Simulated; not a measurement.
## Electronic structure of CH$_{3}$FLiN (SMILES C=[NH+][Li-][F]) in real space

The calculation's input:

```
crystal:
  periodic: [false, false, false]
  atoms:
    - {symbol: C, position_ang: [-1.935784, -0.705059, -1.172902]}
    - {symbol: F, position_ang: [-0.748003, -3.253137, -0.959426]}
    - {symbol: Li, position_ang: [-1.828800, -2.905751, 0.153608]}
    - {symbol: "N", position_ang: [-2.577045, -1.069033, -0.134660]}
    - {symbol: H, position_ang: [-3.230618, -0.361637, 0.208114]}
    - {symbol: H, position_ang: [-1.214800, -1.442374, -1.579760]}
    - {symbol: H, position_ang: [-2.076038, 0.279226, -1.651545]}
basis:
  gaussian:
    orbitals: def2-TZVPD
hamiltonian:
  xc: {name: PBE0}
output: {forces: true, orbitals: {seedname: orbitals}}
```

Command:

```sh
dft run input.yaml --threads 1 --pin off --max-ram 2610MiB --events-out events.jsonl --progress --plain --runs-dir runs
```

Geometry: PBE0-D3(BJ)/def2-SVP.

All numbers below come from isolated molecule in a Gaussian basis; Kohn-Sham density functional theory, functional PBE0.

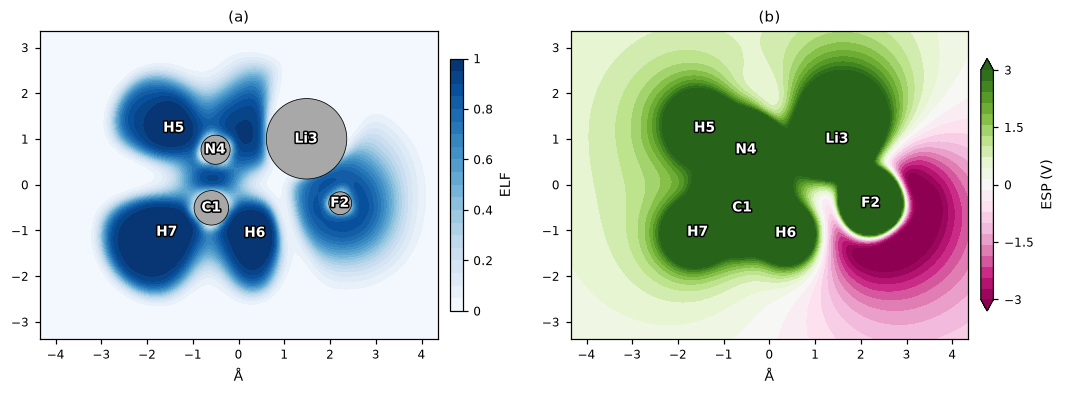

Figure 1. (a) ELF; (b) electrostatic potential on the molecular plane. Grey discs cover the atomic cores in the ELF map.

### What does the map show?

- Atoms in the plane: C, F, Li, N and H.
- C–N (1.27 Å): the ELF peaks at about 0.90 between the atoms (localised, covalent bonding).
- Li–F (1.59 Å): the ELF peaks at about 0.85 in the valence shell of F, 0.5 Å from its nucleus, and is about 0.50 at the midpoint (a closed-shell, largely ionic contact).
- Li–N (2.00 Å): the ELF peaks at about 0.95 in the valence shell of N, 0.7 Å from its nucleus, and falls to about 0.05 next to Li (a largely ionic contact).
- N–H (1.02 Å): the ELF climbs to about 1 towards the hydrogen, as it does in any bond to H; a covalent bond by its length.
- C–H (1.10 Å): the ELF climbs to about 1 towards the hydrogen; a covalent bond by its length.
- In this plane, outside the dense part of the molecule, the potential is most negative (−3.9 V) near F2.

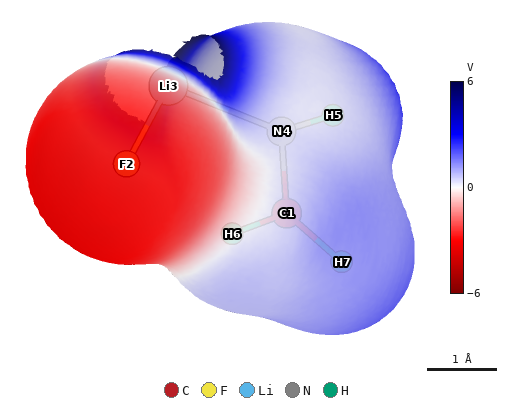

Figure 2. The electrostatic potential painted on the density surface at 0.004 e/bohr³, seen at a tilt; the colour scale runs from red (negative) to blue (positive).

### Describe the electrostatic potential map.

The most negative region (about −3.4 V) lies over F2, the most positive (about +5.4 V) over Li3.

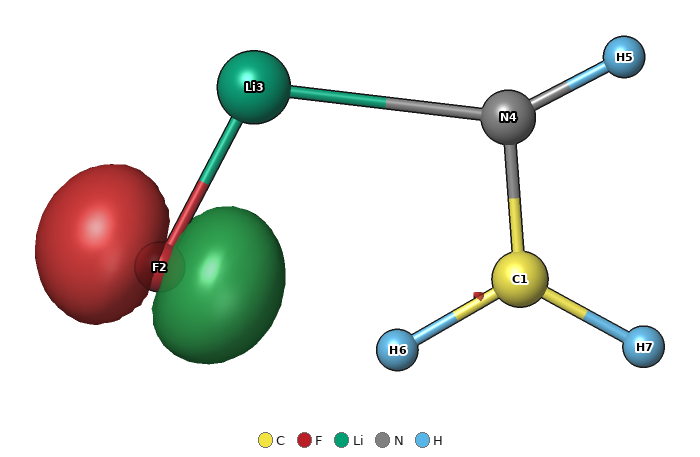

Figure 3. The HOMO at ±0.3 Å⁻³ᐟ² (green and red are the two phases), seen across its widest extent.

### Describe this orbital and give its energy.

Its weight (Hirshfeld) is mainly on F2 (about 85 %); it is symmetric in the molecular plane (an in-plane orbital: σ, lone-pair or in-plane π type); largely a lone pair of F2. Its energy is −7.63 eV.

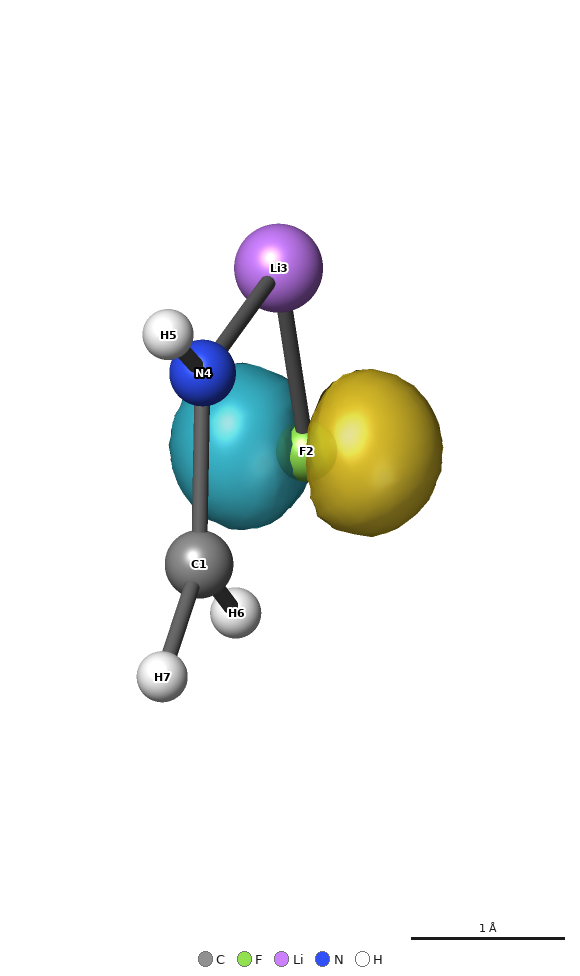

Figure 4. The HOMO−1 at ±0.4 Å⁻³ᐟ² (yellow and cyan are the two phases), seen at an oblique angle.

### Describe this orbital and give its energy.

By Hirshfeld shares it lies mainly on F2 (about 95 %); it changes sign across the molecular plane (π type). Its energy is −7.71 eV.

Cost: the run behind this (7 atoms in its input) took 8.1 s of wall time on one thread of Intel Xeon at 2.5 GHz (Skylake/Cascade Lake). The host was shared, so the time is rough. The program was a development build.
